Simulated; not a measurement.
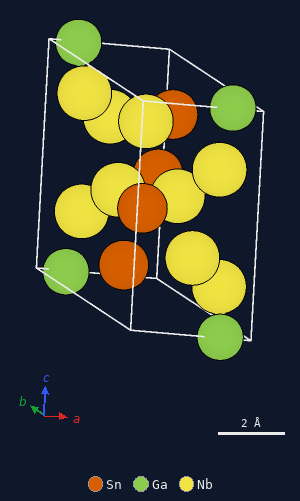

Starting frame of a dynamics run of a defect cell of composition Nb₉Ga₂Sn₄ (15 atoms in the cell). A spheres-only model of the simulation cell, seen slightly off an axis.

The calculation used DFT, PAW plane waves, PBE.

Input
```yaml
crystal:
  lattice:
    - [0.106462, 0.075319, 5.084329]
    - [5.049283, -5.179198, 2.574005]
    - [4.945388, 5.181764, -2.35631]
  atoms:
    - { symbol: Sn, position: [0.651305, 0.494749, 0.836512] }
    - { symbol: Sn, position: [0.17301, 0.161914, 0.495917] }
    - { symbol: Sn, position: [0.316467, 0.498018, 0.163336] }
    - { symbol: Sn, position: [0.821859, 0.82424, 0.495328] }
    - { symbol: Ga, position: [0.241689, 0.994433, 0.996218] }
    - { symbol: Ga, position: [0.748742, 0.005594, 0.002187] }
    - { symbol: Nb, position: [0.731286, 0.499528, 0.482277] }
    - { symbol: Nb, position: [0.237159, 0.500694, 0.487437] }
    - { symbol: Nb, position: [0.236124, 0.860302, 0.295441] }
    - { symbol: Nb, position: [0.074996, 0.700331, 0.847218] }
    - { symbol: Nb, position: [0.780136, 0.146224, 0.696015] }
    - { symbol: Nb, position: [0.939252, 0.281653, 0.15612] }
    - { symbol: Nb, position: [0.274525, 0.301133, 0.841477] }
    - { symbol: Nb, position: [0.426949, 0.858498, 0.717811] }
    - { symbol: Nb, position: [0.596605, 0.146484, 0.302678] }
kpoints:
  mp_grid: { grid: [3, 2, 2] }
magnetization:
  spin_polarized: false
scf:
  occupations: { method: gaussian, width: 0.1 }
hamiltonian:
  pseudopotentials: { kind: paw }
  xc: pbe
basis:
  ecutwfc: 420
md:
  timestep: 1.5
  n_steps: 60
  ensemble: nvt_nose_hoover
  temperature: 100.0
  initial_velocities: maxwell_boltzmann
  seed: 322787
```

Command:
```bash
dft run input.yaml --threads 2 --pin off --max-ram 2560MiB --backend cpu --events-out ev --progress --plain --runs-dir out
```

Predict how the run goes.

Over the second half the temperature averages 406 K (spread ±75 K). That is above the set 100 K, because the structure releases potential energy faster than the thermostat removes it. The potential energy in the second half lies on average 80.3 meV per atom below the first frame. In the second half of the run the atoms are, in the root-mean-square, this far from where they began (common drift taken out): Nb 0.19 Å, Sn 0.19 Å, Ga 0.14 Å. The run lasts only 90 fs, too short to tell vibration from diffusion.

Along the run (each row but the first and the last is the mean over the interval that it begins):

```csv
time (fs),potential energy (meV/atom),T (K)
0.0,0.0,100
9.0,-16.3,234
18.0,-40.2,422
27.0,-62.6,567
36.0,-76.1,594
45.0,-80.3,530
54.0,-79.6,448
63.0,-78.8,386
72.0,-79.9,350
81.0,-82.5,329
90.0,-84.1,317
```

The paths of the atoms, magnified 2 times:

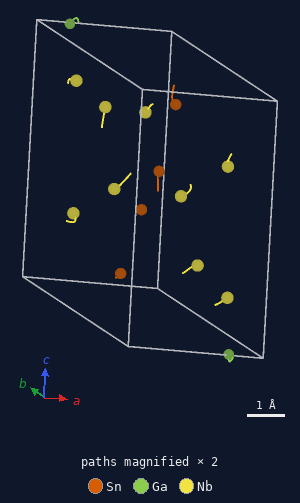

Limits of the set-up: the k-point mesh is coarse for a cell with partly filled bands; the periodic images lie only 5.1 Å apart, so the values are limited by the cell's size.

Cost: 4.3 min on 2 threads of AMD EPYC 9R14 (Zen 4), on a shared host, peak memory 1.1 GiB.
